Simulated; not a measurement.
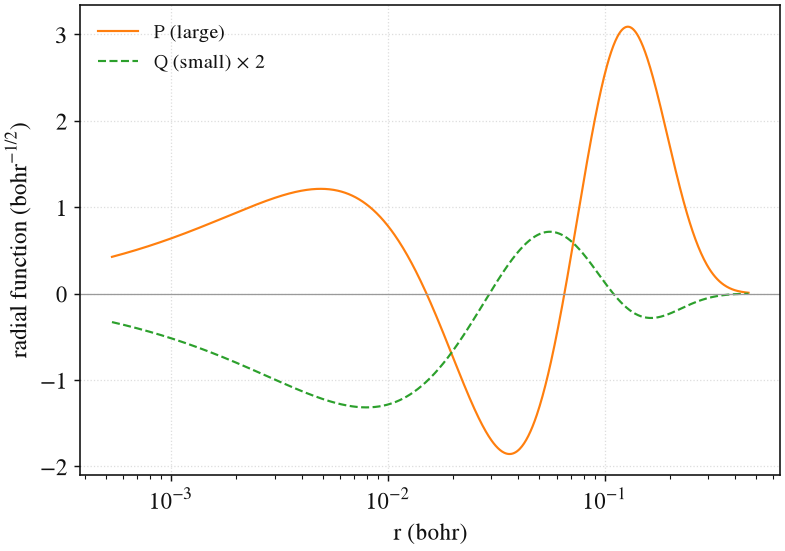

The Pu⁷⁷⁺ ion; electrons: [Ne] 3s2 3p5 (3p1/2: 2, 3p3/2: 3). Method: Dirac Kohn-Sham, PBEsol, spin-unpolarised, spherical densities, finite nucleus; computed with the in-house radial solver.

```
Z 94
configuration [Ne] 3s2 3p5 4s0 3d0 4p0
relativity Dirac
functional pbe_sol,pbe_sol
spin unpolarised
j_filling energy
nucleus finite rms 5.8948 fm
c 137.035999084
```

The plot shows the large and small radial components of one occupied spinor.

Q: Which spinor (n, l, j) is it?

Answer: It is 3s1/2. The spinor has κ = −1: the large component has l = 0 and 2 radial nodes (r = 0.0151 and 0.0652 bohr), the small one has l = 1. The small component carries 1.2 % of the norm; ⟨r⟩ = 0.134 bohr and the eigenvalue is −11.76 keV. The nodes of P give n − l − 1 and its extent picks the shell; Q has as many nodes as P for κ < 0 and one more for κ > 0.

Run time: the run behind this needed 0.07 s on one thread (processor not recorded).
